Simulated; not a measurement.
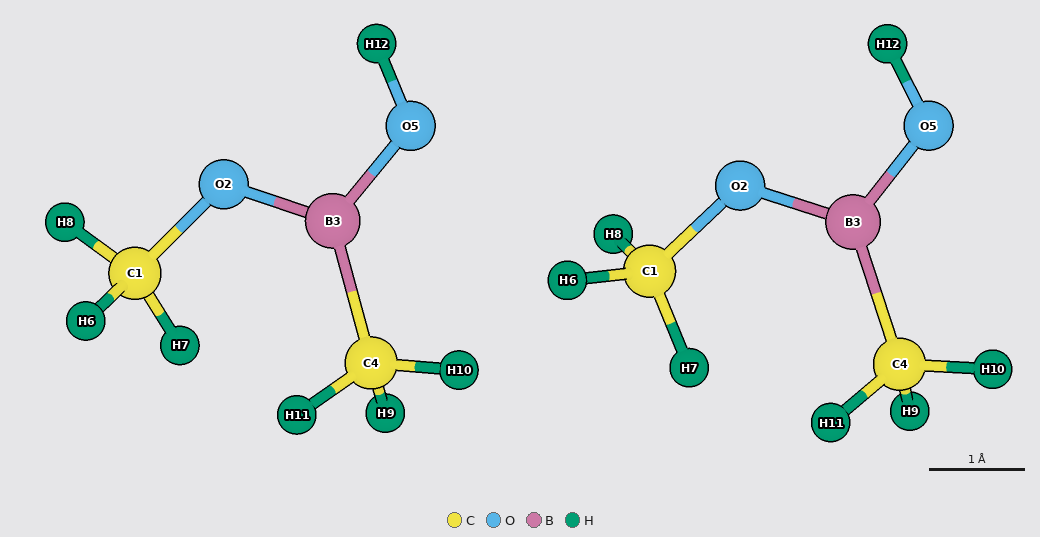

Two geometries of C₂H₇BO₂, drawn at one scale. One is the start of a relaxation, the other its converged end. A ball-and-stick model, seen at a tilt.

Computed with an electronic-structure code, RKS PBE0-D4/def2-TZVP. Set-up: force threshold 0.005 eV/Å; at most 150 steps.

Which of the two is the end point?

The left one is the relaxed one. The start comes from PBE-D4/def2-SVP. Over 19 accepted moves (29 points after the start) the energy falls by 4.93 kJ/mol. The largest force component goes from 0.67 to 0.0019 eV/Å. The line search rejected the trial steps at points 5, 6, 8, 9, 12, 13, 17, 24 and more of the run, counted from 0. The forces were under the threshold at step 10 (counted from 0), but the run went on from there. The atom that moves furthest after the best rigid fit is H6 (0.60 Å). Largest moves by element: H 0.60 Å, C 0.12 Å, O 0.09 Å, B 0.02 Å. Near-neighbour distances that change, for instance: C1–H6 1.113 → 1.094 Å, C4–H9 1.112 → 1.095 Å, O5–H12 0.977 → 0.962 Å, B3–C4 1.581 → 1.569 Å. Among the angles between lasting bonds that change: C1–O2–B3 124.1° → 121.9°. Among other motions, groups turn about C1–O2 by about 35°. The run took of the order of 4 core-minutes on a shared host.
